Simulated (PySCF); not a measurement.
**Geometry relaxation of HF**

HF, computed with RKS PBE0-D4/def2-TZVP, density fitting (PySCF 2.14.0).

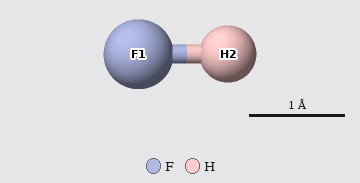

Fig. 1: The input geometry (ball-and-stick view, seen on its broad side; atoms are numbered from 1 in the order of the input).

### Input
```python
import json, numpy as np
from pyscf import gto, scf, dft, mp, cc
EV, BOHR = 27.211386245988, 0.529177210903
mol = gto.M(atom="""
F 0.437181 -1.028840 -1.991192
H 0.326541 -0.601604 -1.160050
""", basis="def2-tzvp", charge=0, spin=0, max_memory=7225, verbose=0)
def mean_field(mol, dm=None):
    mf = dft.RKS(mol, xc="pbe0").density_fit()
    mf.conv_tol = 1e-9; mf.grids.level = 4
    mf.kernel(dm0=dm)
    if not mf.converged: mf = mf.newton().run(mf.mo_coeff, mf.mo_occ)
    assert mf.converged
    return mf
def d4(mol):
    from pyscf.dispersion.dftd4 import DFTD4Dispersion
    real = gto.M(atom=[(mol.atom_pure_symbol(i), mol.atom_coord(i)) for i in range(2)], unit='B', charge=mol.charge, spin=None, basis='def2-svp', verbose=0)
    r = DFTD4Dispersion(real, xc="pbe0", atm=True).get_dispersion(grad=True); return r["energy"], r["gradient"]
def energy_and_gradient(mol, dm=None):
    mf = mean_field(mol, dm); e, g = d4(mol)
    return mf, (mf.e_tot + e) * EV, (mf.nuc_grad_method().kernel()[:2] + g) * EV / BOHR
out = {}
# rational-function steps on a BFGS-updated Hessian; the first Hessian (eV/A^2) comes from GFN2-xTB
H = np.load("h0.npy"); x = mol.atom_coords(unit="A").ravel(); dm = old = None; trust = 0.2; steps = []
for it in range(90):
    mol.set_geom_(x.reshape(-1, 3), unit="A"); mf, e, g = energy_and_gradient(mol, dm); g = g.ravel(); dm = mf.make_rdm1()
    print(f"relax step {it + 1}: E = {e:.6f} eV, largest force component {abs(g).max():.4f} eV/A", flush=True); steps.append([e, x.reshape(-1, 3).tolist(), (-g).reshape(-1, 3).tolist()])
    if abs(g).max() < 0.008: out['converged'] = True; break
    if old is not None:
        s, z = x - old[0], g - old[1]
        if s @ z > 1e-8: H = H + np.outer(z, z) / (s @ z) - np.outer(H @ s, H @ s) / (s @ H @ s)
        trust = max(0.03, trust / 2) if e > old[2] + 1e-4 else min(0.35, trust * 1.3)
    w, V = np.linalg.eigh(H); w = np.maximum(abs(w), 0.08); f = V.T @ g; M = np.diag(np.append(w, 0.0)); M[-1, :-1] = M[:-1, -1] = f
    dx = V @ (-f / (w - np.linalg.eigvalsh(M)[0])); big = np.linalg.norm(dx.reshape(-1, 3), axis=1).max(); dx *= min(1, trust / big)
    old = (x, g, e); x = x + dx
out.update(energy=e, forces=steps[-1][2], positions=steps[-1][1], steps=steps)
out['s2'] = mf.spin_square()[0]; out['nelec'] = mol.nelec
print(f"Total energy {out['energy']:.6f} eV, <S^2> {out['s2']:.4f}")
json.dump(out, open("out.json", "w"), default=float)
```

Command:
```bash
OMP_NUM_THREADS=4 python run.py
```

### Output
```
relax step 1: E = -2731.791116 eV, largest force component 1.0447 eV/A
relax step 2: E = -2731.803177 eV, largest force component 0.2580 eV/A
relax step 3: E = -2731.803858 eV, largest force component 0.0198 eV/A
relax step 4: E = -2731.803863 eV, largest force component 0.0004 eV/A
```

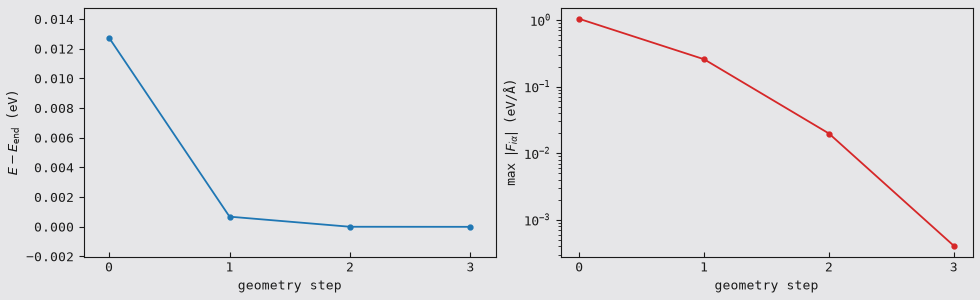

Fig. 2: Progress of the relaxation, step by step (the first geometry is step 0 here and step 1 in the log). The energy falls by 0.013 eV in 3 geometry steps. Largest force component: 1 eV/Å at the start, 0.00041 eV/Å at the end. The largest moves after the best rigid fit, 0.011 Å, are those of F1 and H2. Largest moves by element: F 0.011 Å, H 0.011 Å. Among the contacts that change: F1–H2 0.941 → 0.920 Å. (Atoms are counted from 1 in the order of the input.)

```
Total energy -2731.803863 eV, <S^2> 0.0000
```

### Trajectory as extended XYZ (Å, eV, eV/Å), 4 frames, from step=1 to step=4
```
2
Properties=species:S:1:pos:R:3:forces:R:3 step=1 energy=-2731.79112
F     0.4372   -1.0288   -1.9912   -0.1390   0.5370   1.0446
H     0.3265   -0.6016   -1.1601    0.1391  -0.5370  -1.0447
2
Properties=species:S:1:pos:R:3:forces:R:3 step=2 energy=-2731.80318
F     0.4361   -1.0230   -1.9805    0.0344  -0.1325  -0.2580
H     0.3285   -0.6075   -1.1720   -0.0343   0.1325   0.2579
2
Properties=species:S:1:pos:R:3:forces:R:3 step=3 energy=-2731.80386
F     0.4370   -1.0242   -1.9834   -0.0025   0.0101   0.0196
H     0.3286   -0.6065   -1.1704    0.0026  -0.0102  -0.0198
2
Properties=species:S:1:pos:R:3:forces:R:3 step=4 energy=-2731.80386
F     0.4376   -1.0242   -1.9840    0.0000   0.0002   0.0003
H     0.3292   -0.6067   -1.1714    0.0001  -0.0002  -0.0004
```

### Results in brief

- outcome: converged
- total energy: −2731.8039 eV
- largest force (length of the vector) at the end: under 0.001 eV/Å
- hardware: 4 threads of AMD EPYC, 23 GiB of memory available, shared host
- wall time: 1.3 s (CPU time 3.6 s)
- peak memory: 0.31 GiB
